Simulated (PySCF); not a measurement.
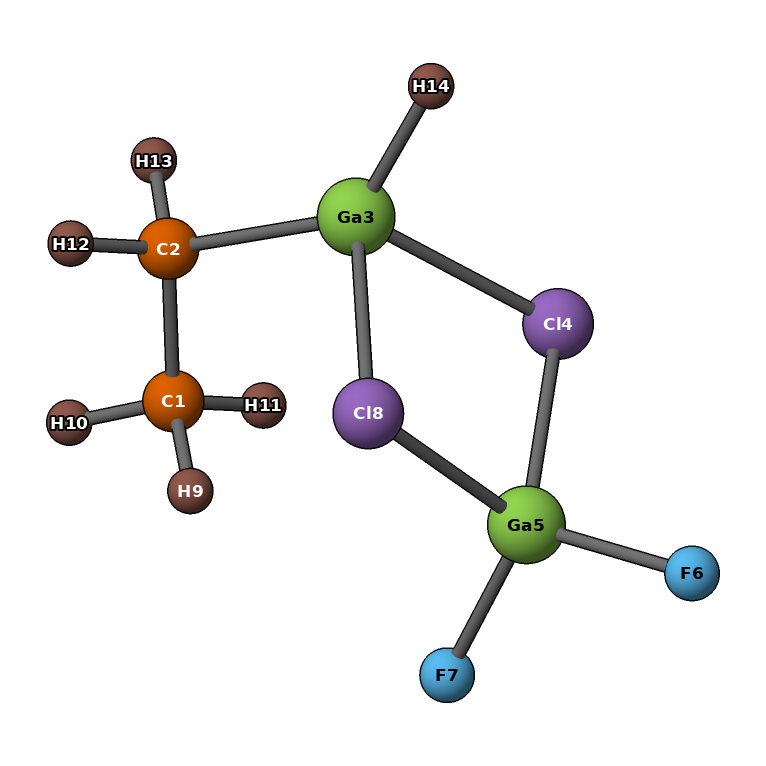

The questions are on isotropic NMR shieldings of the C atoms. The geometry was computed by an optimisation with GFN2-xTB. No frequency run is at hand to confirm it as a minimum. Method: GIAO PBE0/pcSseg-1 NMR shielding, non-relativistic, gas phase (PySCF 2.14.0).

Give the isotropic NMR shieldings of the C atoms atom by atom.

```json
{"atom": "C1", "σ (ppm)": "175.3"}
{"atom": "C2", "σ (ppm)": "167.9"}
```

The geometry is semi-empirical. Around Ga such bond lengths and angles can be off by a tenth of an ångström or more and by several degrees, and values that hang on the shape move with them.

The PBE0/pcSseg-1 NMR shielding run behind this (14 atoms in its input) needed 2 min of wall time on one thread of Arm Neoverse N1, with a peak memory of 1 GiB. The host was shared with other jobs.
